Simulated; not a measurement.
## AlSiH$_{3}$ClOF: molecular dynamics (part 1 of 2)

- system: AlSiH$_{3}$ClOF
- method: RKS BHLYP/6-31G*

It belongs to a series of runs on one base structure; here: dynamics from the last frame of an earlier run. Figures and captions count atoms from 1; the log counts them from 0 in places.

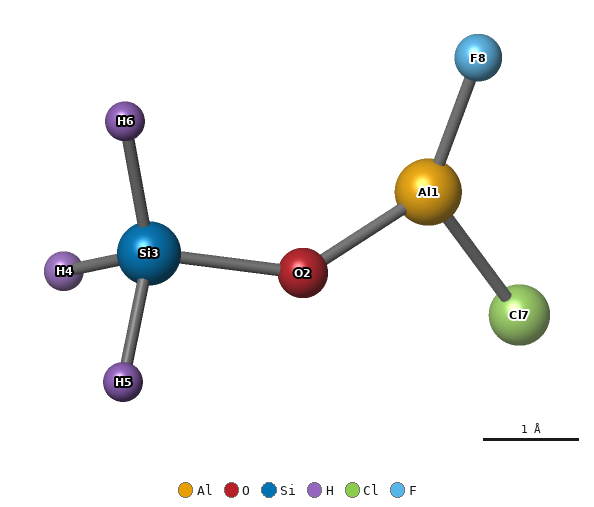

*The starting structure (ball-and-stick view, seen at a tilt; atoms are numbered from 1 in the order of the input). Sticks mark near contacts.*

Bond lengths as drawn: Al–Cl 2.15 Å, Al–F 1.60 Å, Al–O 1.70 Å, H–Si 1.43 to 1.53 Å and O–Si 1.66 Å.

The input
```yaml
crystal:
  periodic: [false, false, false]
  atoms:
    - { symbol: Al, position_ang: [-0.125058, -0.055041, -0.289765] }
    - { symbol: O, position_ang: [-0.535311, 0.211268, 1.342955] }
    - { symbol: Si, position_ang: [-1.592601, -0.349042, 2.495638] }
    - { symbol: H, position_ang: [-1.242539, -1.56031, 3.162186] }
    - { symbol: H, position_ang: [-1.178352, 0.572367, 3.639773] }
    - { symbol: H, position_ang: [-2.985133, -0.530077, 1.890878] }
    - { symbol: Cl, position_ang: [2.01022, -0.267343, -0.394646] }
    - { symbol: F, position_ang: [-1.152862, 0.069291, -1.514202] }
basis:
  gaussian: { orbitals: "6-31G*" }
hamiltonian:
  xc: { name: BHLYP }
md:
  timestep: 1.0
  n_steps: 100
  ensemble: nvt_nose_hoover
  temperature: 3000.0
  initial_velocities: maxwell_boltzmann
  seed: 864312
```

Run on 1 thread of Intel Xeon (Sapphire Rapids), 32 GiB of memory available, shared host.

Launch command:
```bash
dft run input.yaml --threads 1 --pin off --max-ram 2048MiB --backend cpu --events-out ev --progress --plain --runs-dir out
```

Output
```
Engine: dft, x86_64-unknown-linux-gnu
Functional definition: BHLYP
  parameter a = 0.5
  exchange = (1 - a)*b88_x + a*exact_x
  correlation = lyp_c
904 factors; integrals over basis functions are off by at most 4.9e-4 eV
mean field evaluation 1: about -31807.0374 eV, gradient 5.6e1 eV
mean field evaluation 2: about -31803.0975 eV, gradient 7.4e1 eV
mean field evaluation 4: about -31812.4620 eV, gradient 2.7e0 eV
mean field evaluation 8: about -31812.5190 eV, gradient 1.0e-1 eV
mean field evaluation 16: about -31812.5190 eV, gradient 4.4e-5 eV
mean field -31812.51904349 eV, -1169.0885115485 hartree, gradient 4.4e-5 eV, S^2 0.000000; 0 other end points of the search recorded, 0 dependent functions left out
the calculation of the forces begins
reference -31812.51923837 eV, -1169.0885187099 hartree; 32, 32 occupied and 61, 61 virtual orbitals, 904 factors
md step     0: t =     0.00 fs  T =  3000.0 K  F+E_penalty+E_count = -31812.51904349 eV  E_kin = 2.326680 eV  conserved = -31810.19236351 eV  (26 SCF iters)
these checks for a lower state are left out or cut short: starts, cluster_reference, orbital_swaps, neighbouring_geometries, increment
904 factors; integrals over basis functions are off by at most 4.5e-4 eV
mean field -31812.42956831 eV, -1169.0852233963 hartree, gradient 2.4e-5 eV, S^2 0.000000; 0 other end points of the search recorded, 0 dependent functions left out
the calculation of the forces begins
reference -31812.42976232 eV, -1169.0852305261 hartree; 32, 32 occupied and 61, 61 virtual orbitals, 904 factors
md step     1: t =     1.00 fs  T =  2889.4 K  F+E_penalty+E_count = -31812.42956831 eV  E_kin = 2.240872 eV  conserved = -31810.18869829 eV  (30 SCF iters)
[... from here on the SCF iterations and repeated set-up lines of each step are left out, up to the last step ...]
md step     2: t =     2.00 fs  T =  2616.6 K  F+E_penalty+E_count = -31812.20780587 eV  E_kin = 2.029325 eV  conserved = -31810.17850289 eV  (30 SCF iters)
md step     3: t =     3.00 fs  T =  2351.2 K  F+E_penalty+E_count = -31811.99495394 eV  E_kin = 1.823460 eV  conserved = -31810.17158340 eV  (29 SCF iters)
md step     4: t =     4.00 fs  T =  2208.2 K  F+E_penalty+E_count = -31811.88636301 eV  E_kin = 1.712599 eV  conserved = -31810.17398900 eV  (30 SCF iters)
md step     5: t =     5.00 fs  T =  2157.0 K  F+E_penalty+E_count = -31811.85222055 eV  E_kin = 1.672900 eV  conserved = -31810.17976478 eV  (30 SCF iters)
md step     6: t =     6.00 fs  T =  2100.7 K  F+E_penalty+E_count = -31811.81082315 eV  E_kin = 1.629185 eV  conserved = -31810.18238868 eV  (31 SCF iters)
md step     7: t =     7.00 fs  T =  1988.0 K  F+E_penalty+E_count = -31811.72155369 eV  E_kin = 1.541824 eV  conserved = -31810.18087012 eV  (31 SCF iters)
md step     8: t =     8.00 fs  T =  1843.3 K  F+E_penalty+E_count = -31811.60527755 eV  E_kin = 1.429589 eV  conserved = -31810.17729503 eV  (31 SCF iters)
md step     9: t =     9.00 fs  T =  1733.2 K  F+E_penalty+E_count = -31811.51606816 eV  E_kin = 1.344193 eV  conserved = -31810.17402347 eV  (30 SCF iters)
md step    10: t =    10.00 fs  T =  1722.2 K  F+E_penalty+E_count = -31811.50530275 eV  E_kin = 1.335667 eV  conserved = -31810.17242082 eV  (30 SCF iters)
md step    11: t =    11.00 fs  T =  1843.1 K  F+E_penalty+E_count = -31811.59890839 eV  E_kin = 1.429451 eV  conserved = -31810.17301772 eV  (30 SCF iters)
md step    12: t =    12.00 fs  T =  2083.8 K  F+E_penalty+E_count = -31811.78758974 eV  E_kin = 1.616096 eV  conserved = -31810.17602597 eV  (30 SCF iters)
md step    13: t =    13.00 fs  T =  2382.8 K  F+E_penalty+E_count = -31812.02359482 eV  E_kin = 1.848023 eV  conserved = -31810.18131459 eV  (31 SCF iters)
md step    14: t =    14.00 fs  T =  2636.6 K  F+E_penalty+E_count = -31812.22506607 eV  E_kin = 2.044833 eV  conserved = -31810.18741794 eV  (31 SCF iters)
md step    15: t =    15.00 fs  T =  2734.7 K  F+E_penalty+E_count = -31812.30235625 eV  E_kin = 2.120895 eV  conserved = -31810.19024407 eV  (31 SCF iters)
md step    16: t =    16.00 fs  T =  2637.2 K  F+E_penalty+E_count = -31812.22022929 eV  E_kin = 2.045316 eV  conserved = -31810.18533713 eV  (31 SCF iters)
md step    17: t =    17.00 fs  T =  2436.2 K  F+E_penalty+E_count = -31812.05380247 eV  E_kin = 1.889422 eV  conserved = -31810.17640509 eV  (27 SCF iters)
md step    18: t =    18.00 fs  T =  2278.7 K  F+E_penalty+E_count = -31811.92774045 eV  E_kin = 1.767291 eV  conserved = -31810.17403323 eV  (31 SCF iters)
md step    19: t =    19.00 fs  T =  2207.1 K  F+E_penalty+E_count = -31811.87497324 eV  E_kin = 1.711734 eV  conserved = -31810.17839051 eV  (31 SCF iters)
md step    20: t =    20.00 fs  T =  2148.4 K  F+E_penalty+E_count = -31811.83123697 eV  E_kin = 1.666186 eV  conserved = -31810.18181658 eV  (31 SCF iters)
md step    21: t =    21.00 fs  T =  2033.1 K  F+E_penalty+E_count = -31811.73988498 eV  E_kin = 1.576793 eV  conserved = -31810.18150391 eV  (31 SCF iters)
md step    22: t =    22.00 fs  T =  1858.8 K  F+E_penalty+E_count = -31811.60018292 eV  E_kin = 1.441578 eV  conserved = -31810.17864875 eV  (31 SCF iters)
md step    23: t =    23.00 fs  T =  1675.9 K  F+E_penalty+E_count = -31811.45324743 eV  E_kin = 1.299789 eV  conserved = -31810.17509234 eV  (31 SCF iters)
md step    24: t =    24.00 fs  T =  1553.5 K  F+E_penalty+E_count = -31811.35382272 eV  E_kin = 1.204842 eV  conserved = -31810.17218138 eV  (31 SCF iters)
md step    25: t =    25.00 fs  T =  1550.3 K  F+E_penalty+E_count = -31811.34815532 eV  E_kin = 1.202342 eV  conserved = -31810.17063901 eV  (31 SCF iters)
md step    26: t =    26.00 fs  T =  1698.0 K  F+E_penalty+E_count = -31811.46113857 eV  E_kin = 1.316931 eV  conserved = -31810.17085944 eV  (30 SCF iters)
md step    27: t =    27.00 fs  T =  1991.9 K  F+E_penalty+E_count = -31811.68912011 eV  E_kin = 1.544844 eV  conserved = -31810.17313216 eV  (30 SCF iters)
md step    28: t =    28.00 fs  T =  2384.9 K  F+E_penalty+E_count = -31811.99545192 eV  E_kin = 1.849614 eV  conserved = -31810.17742695 eV  (30 SCF iters)
md step    29: t =    29.00 fs  T =  2790.8 K  F+E_penalty+E_count = -31812.31213306 eV  E_kin = 2.164407 eV  conserved = -31810.18263739 eV  (30 SCF iters)
md step    30: t =    30.00 fs  T =  3108.4 K  F+E_penalty+E_count = -31812.55801549 eV  E_kin = 2.410726 eV  conserved = -31810.18603026 eV  (30 SCF iters)
md step    31: t =    31.00 fs  T =  3270.7 K  F+E_penalty+E_count = -31812.67886316 eV  E_kin = 2.536623 eV  conserved = -31810.18511980 eV  (29 SCF iters)
md step    32: t =    32.00 fs  T =  3282.6 K  F+E_penalty+E_count = -31812.68058438 eV  E_kin = 2.545860 eV  conserved = -31810.18182632 eV  (29 SCF iters)
md step    33: t =    33.00 fs  T =  3190.1 K  F+E_penalty+E_count = -31812.60380885 eV  E_kin = 2.474142 eV  conserved = -31810.18090637 eV  (29 SCF iters)
md step    34: t =    34.00 fs  T =  3011.8 K  F+E_penalty+E_count = -31812.46325814 eV  E_kin = 2.335867 eV  conserved = -31810.18258026 eV  (29 SCF iters)
md step    35: t =    35.00 fs  T =  2729.9 K  F+E_penalty+E_count = -31812.24164239 eV  E_kin = 2.117192 eV  conserved = -31810.18330795 eV  (27 SCF iters)
md step    36: t =    36.00 fs  T =  2341.2 K  F+E_penalty+E_count = -31811.93466377 eV  E_kin = 1.815775 eV  conserved = -31810.18103417 eV  (30 SCF iters)
md step    37: t =    37.00 fs  T =  1894.6 K  F+E_penalty+E_count = -31811.58075345 eV  E_kin = 1.469355 eV  conserved = -31810.17637026 eV  (31 SCF iters)
md step    38: t =    38.00 fs  T =  1482.4 K  F+E_penalty+E_count = -31811.25364350 eV  E_kin = 1.149653 eV  conserved = -31810.17131992 eV  (31 SCF iters)
md step    39: t =    39.00 fs  T =  1205.2 K  F+E_penalty+E_count = -31811.03315204 eV  E_kin = 0.934672 eV  conserved = -31810.16779597 eV  (31 SCF iters)
md step    40: t =    40.00 fs  T =  1134.6 K  F+E_penalty+E_count = -31810.97567604 eV  E_kin = 0.879952 eV  conserved = -31810.16688567 eV  (31 SCF iters)
md step    41: t =    41.00 fs  T =  1290.3 K  F+E_penalty+E_count = -31811.09636829 eV  E_kin = 1.000702 eV  conserved = -31810.16886611 eV  (31 SCF iters)
md step    42: t =    42.00 fs  T =  1632.8 K  F+E_penalty+E_count = -31811.36397941 eV  E_kin = 1.266305 eV  conserved = -31810.17347100 eV  (31 SCF iters)
md step    43: t =    43.00 fs  T =  2069.0 K  F+E_penalty+E_count = -31811.70531511 eV  E_kin = 1.604660 eV  conserved = -31810.17988225 eV  (31 SCF iters)
md step    44: t =    44.00 fs  T =  2472.8 K  F+E_penalty+E_count = -31812.02025473 eV  E_kin = 1.917792 eV  conserved = -31810.18602433 eV  (31 SCF iters)
md step    45: t =    45.00 fs  T =  2730.6 K  F+E_penalty+E_count = -31812.21708061 eV  E_kin = 2.117757 eV  conserved = -31810.18794434 eV  (30 SCF iters)
md step    46: t =    46.00 fs  T =  2815.4 K  F+E_penalty+E_count = -31812.27214716 eV  E_kin = 2.183489 eV  conserved = -31810.18273671 eV  (30 SCF iters)
md step    47: t =    47.00 fs  T =  2821.4 K  F+E_penalty+E_count = -31812.26426884 eV  E_kin = 2.188194 eV  conserved = -31810.17575363 eV  (30 SCF iters)
md step    48: t =    48.00 fs  T =  2864.1 K  F+E_penalty+E_count = -31812.29260579 eV  E_kin = 2.221319 eV  conserved = -31810.17666588 eV  (30 SCF iters)
md step    49: t =    49.00 fs  T =  2932.8 K  F+E_penalty+E_count = -31812.34658626 eV  E_kin = 2.274563 eV  conserved = -31810.18326187 eV  (30 SCF iters)
md step    50: t =    50.00 fs  T =  2917.5 K  F+E_penalty+E_count = -31812.33197502 eV  E_kin = 2.262682 eV  conserved = -31810.18648520 eV  (30 SCF iters)
md step    51: t =    51.00 fs  T =  2751.8 K  F+E_penalty+E_count = -31812.19538555 eV  E_kin = 2.134202 eV  conserved = -31810.18418749 eV  (30 SCF iters)
md step    52: t =    52.00 fs  T =  2467.1 K  F+E_penalty+E_count = -31811.96441985 eV  E_kin = 1.913398 eV  conserved = -31810.17943664 eV  (31 SCF iters)
md step    53: t =    53.00 fs  T =  2148.8 K  F+E_penalty+E_count = -31811.70824669 eV  E_kin = 1.666487 eV  conserved = -31810.17504895 eV  (27 SCF iters)
md step    54: t =    54.00 fs  T =  1882.2 K  F+E_penalty+E_count = -31811.49428925 eV  E_kin = 1.459728 eV  conserved = -31810.17221589 eV  (32 SCF iters)
md step    55: t =    55.00 fs  T =  1724.8 K  F+E_penalty+E_count = -31811.36714831 eV  E_kin = 1.337652 eV  conserved = -31810.17118158 eV  (32 SCF iters)
md step    56: t =    56.00 fs  T =  1697.4 K  F+E_penalty+E_count = -31811.34275459 eV  E_kin = 1.316462 eV  conserved = -31810.17193546 eV  (32 SCF iters)
md step    57: t =    57.00 fs  T =  1783.6 K  F+E_penalty+E_count = -31811.40785789 eV  E_kin = 1.383271 eV  conserved = -31810.17439369 eV  (32 SCF iters)
md step    58: t =    58.00 fs  T =  1932.0 K  F+E_penalty+E_count = -31811.52204155 eV  E_kin = 1.498403 eV  conserved = -31810.17803166 eV  (32 SCF iters)
md step    59: t =    59.00 fs  T =  2070.5 K  F+E_penalty+E_count = -31811.62747095 eV  E_kin = 1.605764 eV  conserved = -31810.18117871 eV  (32 SCF iters)
md step    60: t =    60.00 fs  T =  2139.7 K  F+E_penalty+E_count = -31811.67554266 eV  E_kin = 1.659476 eV  conserved = -31810.18101181 eV  (32 SCF iters)
md step    61: t =    61.00 fs  T =  2142.5 K  F+E_penalty+E_count = -31811.66722030 eV  E_kin = 1.661629 eV  conserved = -31810.17623291 eV  (32 SCF iters)
md step    62: t =    62.00 fs  T =  2156.2 K  F+E_penalty+E_count = -31811.66695304 eV  E_kin = 1.672265 eV  conserved = -31810.17117578 eV  (32 SCF iters)
md step    63: t =    63.00 fs  T =  2257.0 K  F+E_penalty+E_count = -31811.74035371 eV  E_kin = 1.750415 eV  conserved = -31810.17255968 eV  (32 SCF iters)
md step    64: t =    64.00 fs  T =  2419.6 K  F+E_penalty+E_count = -31811.86659856 eV  E_kin = 1.876583 eV  conserved = -31810.17926413 eV  (31 SCF iters)
md step    65: t =    65.00 fs  T =  2535.1 K  F+E_penalty+E_count = -31811.95355117 eV  E_kin = 1.966093 eV  conserved = -31810.18384562 eV  (30 SCF iters)
md step    66: t =    66.00 fs  T =  2523.6 K  F+E_penalty+E_count = -31811.93647875 eV  E_kin = 1.957175 eV  conserved = -31810.18308724 eV  (31 SCF iters)
md step    67: t =    67.00 fs  T =  2396.1 K  F+E_penalty+E_count = -31811.82646697 eV  E_kin = 1.858313 eV  conserved = -31810.17923691 eV  (31 SCF iters)
md step    68: t =    68.00 fs  T =  2224.7 K  F+E_penalty+E_count = -31811.68263242 eV  E_kin = 1.725425 eV  conserved = -31810.17526234 eV  (31 SCF iters)
md step    69: t =    69.00 fs  T =  2089.6 K  F+E_penalty+E_count = -31811.56855873 eV  E_kin = 1.620618 eV  conserved = -31810.17263278 eV  (31 SCF iters)
md step    70: t =    70.00 fs  T =  2046.7 K  F+E_penalty+E_count = -31811.52784145 eV  E_kin = 1.587334 eV  conserved = -31810.17169972 eV  (31 SCF iters)
md step    71: t =    71.00 fs  T =  2117.2 K  F+E_penalty+E_count = -31811.57658596 eV  E_kin = 1.641994 eV  conserved = -31810.17247222 eV  (27 SCF iters)
md step    72: t =    72.00 fs  T =  2285.5 K  F+E_penalty+E_count = -31811.70234792 eV  E_kin = 1.772528 eV  conserved = -31810.17491788 eV  (30 SCF iters)
md step    73: t =    73.00 fs  T =  2501.0 K  F+E_penalty+E_count = -31811.86523154 eV  E_kin = 1.939663 eV  conserved = -31810.17865325 eV  (30 SCF iters)
md step    74: t =    74.00 fs  T =  2689.0 K  F+E_penalty+E_count = -31812.00581131 eV  E_kin = 2.085512 eV  conserved = -31810.18216833 eV  (30 SCF iters)
md step    75: t =    75.00 fs  T =  2784.5 K  F+E_penalty+E_count = -31812.07077213 eV  E_kin = 2.159527 eV  conserved = -31810.18248641 eV  (30 SCF iters)
md step    76: t =    76.00 fs  T =  2784.8 K  F+E_penalty+E_count = -31812.05693307 eV  E_kin = 2.159778 eV  conserved = -31810.17802965 eV  (30 SCF iters)
md step    77: t =    77.00 fs  T =  2766.2 K  F+E_penalty+E_count = -31812.02864114 eV  E_kin = 2.145350 eV  conserved = -31810.17386306 eV  (29 SCF iters)
md step    78: t =    78.00 fs  T =  2793.8 K  F+E_penalty+E_count = -31812.04362511 eV  E_kin = 2.166797 eV  conserved = -31810.17721285 eV  (30 SCF iters)
md step    79: t =    79.00 fs  T =  2816.6 K  F+E_penalty+E_count = -31812.05838856 eV  E_kin = 2.184435 eV  conserved = -31810.18433922 eV  (30 SCF iters)
md step    80: t =    80.00 fs  T =  2719.4 K  F+E_penalty+E_count = -31811.97516977 eV  E_kin = 2.109095 eV  conserved = -31810.18642453 eV  (30 SCF iters)
md step    81: t =    81.00 fs  T =  2460.0 K  F+E_penalty+E_count = -31811.76059327 eV  E_kin = 1.907901 eV  conserved = -31810.18247045 eV  (30 SCF iters)
md step    82: t =    82.00 fs  T =  2101.6 K  F+E_penalty+E_count = -31811.46836595 eV  E_kin = 1.629938 eV  conserved = -31810.17663171 eV  (30 SCF iters)
md step    83: t =    83.00 fs  T =  1751.5 K  F+E_penalty+E_count = -31811.18490376 eV  E_kin = 1.358410 eV  conserved = -31810.17195349 eV  (30 SCF iters)
md step    84: t =    84.00 fs  T =  1502.3 K  F+E_penalty+E_count = -31810.98269437 eV  E_kin = 1.165115 eV  conserved = -31810.16931495 eV  (30 SCF iters)
md step    85: t =    85.00 fs  T =  1408.6 K  F+E_penalty+E_count = -31810.90360404 eV  E_kin = 1.092452 eV  conserved = -31810.16865504 eV  (30 SCF iters)
md step    86: t =    86.00 fs  T =  1484.4 K  F+E_penalty+E_count = -31810.95769670 eV  E_kin = 1.151258 eV  conserved = -31810.16983399 eV  (30 SCF iters)
md step    87: t =    87.00 fs  T =  1705.3 K  F+E_penalty+E_count = -31811.12513399 eV  E_kin = 1.322535 eV  conserved = -31810.17266378 eV  (30 SCF iters)
md step    88: t =    88.00 fs  T =  2013.9 K  F+E_penalty+E_count = -31811.36019981 eV  E_kin = 1.561881 eV  conserved = -31810.17633993 eV  (30 SCF iters)
md step    89: t =    89.00 fs  T =  2338.1 K  F+E_penalty+E_count = -31811.60480541 eV  E_kin = 1.813326 eV  conserved = -31810.17898864 eV  (30 SCF iters)
md step    90: t =    90.00 fs  T =  2625.2 K  F+E_penalty+E_count = -31811.81621066 eV  E_kin = 2.036022 eV  conserved = -31810.17868237 eV  (27 SCF iters)
md step    91: t =    91.00 fs  T =  2871.7 K  F+E_penalty+E_count = -31811.99281755 eV  E_kin = 2.227209 eV  conserved = -31810.17640880 eV  (30 SCF iters)
md step    92: t =    92.00 fs  T =  3102.7 K  F+E_penalty+E_count = -31812.15887624 eV  E_kin = 2.406335 eV  conserved = -31810.17683490 eV  (30 SCF iters)
md step    93: t =    93.00 fs  T =  3301.4 K  F+E_penalty+E_count = -31812.30343616 eV  E_kin = 2.560458 eV  conserved = -31810.18182389 eV  (30 SCF iters)
md step    94: t =    94.00 fs  T =  3386.2 K  F+E_penalty+E_count = -31812.35817012 eV  E_kin = 2.626182 eV  conserved = -31810.18609123 eV  (30 SCF iters)
md step    95: t =    95.00 fs  T =  3287.7 K  F+E_penalty+E_count = -31812.26547239 eV  E_kin = 2.549808 eV  conserved = -31810.18504054 eV  (30 SCF iters)
md step    96: t =    96.00 fs  T =  3023.4 K  F+E_penalty+E_count = -31812.04106414 eV  E_kin = 2.344853 eV  conserved = -31810.18009093 eV  (31 SCF iters)
md step    97: t =    97.00 fs  T =  2683.0 K  F+E_penalty+E_count = -31811.75843485 eV  E_kin = 2.080796 eV  conserved = -31810.17472539 eV  (30 SCF iters)
md step    98: t =    98.00 fs  T =  2369.4 K  F+E_penalty+E_count = -31811.49969489 eV  E_kin = 1.837597 eV  conserved = -31810.17100235 eV  (31 SCF iters)
md step    99: t =    99.00 fs  T =  2157.2 K  F+E_penalty+E_count = -31811.32294300 eV  E_kin = 1.673077 eV  conserved = -31810.16950852 eV  (31 SCF iters)
these checks for a lower state are left out or cut short: starts, cluster_reference, orbital_swaps, neighbouring_geometries, increment
904 factors; integrals over basis functions are off by at most 8.4e-4 eV
mean field evaluation 800: about -31811.2511 eV, gradient 2.3e-5 eV
mean field -31811.25113382 eV, -1169.0419167274 hartree, gradient 2.2e-5 eV, S^2 0.000000; 0 other end points of the search recorded, 0 dependent functions left out
the calculation of the forces begins
reference -31811.25132712 eV, -1169.0419238312 hartree; 32, 32 occupied and 61, 61 virtual orbitals, 904 factors
904 factors; integrals over basis functions are off by at most 8.4e-4 eV
mean field -31811.25113382 eV, -1169.0419167274 hartree, gradient 2.2e-5 eV, S^2 0.000000; 1 other end points of the search recorded, 0 dependent functions left out
the calculation of the forces begins
reference -31811.25132712 eV, -1169.0419238312 hartree; 32, 32 occupied and 61, 61 virtual orbitals, 904 factors
md step   100: t =   100.00 fs  T =  2076.8 K  F+E_penalty+E_count = -31811.25113382 eV  E_kin = 1.610709 eV  conserved = -31810.17027384 eV  (27 SCF iters)
```

Timing: the BHLYP/6-31G* dynamics run behind this (8 atoms in its input) took 6 min on one thread of Intel Xeon Platinum 8488C (Sapphire Rapids). The machine was shared, and the program was a development build.
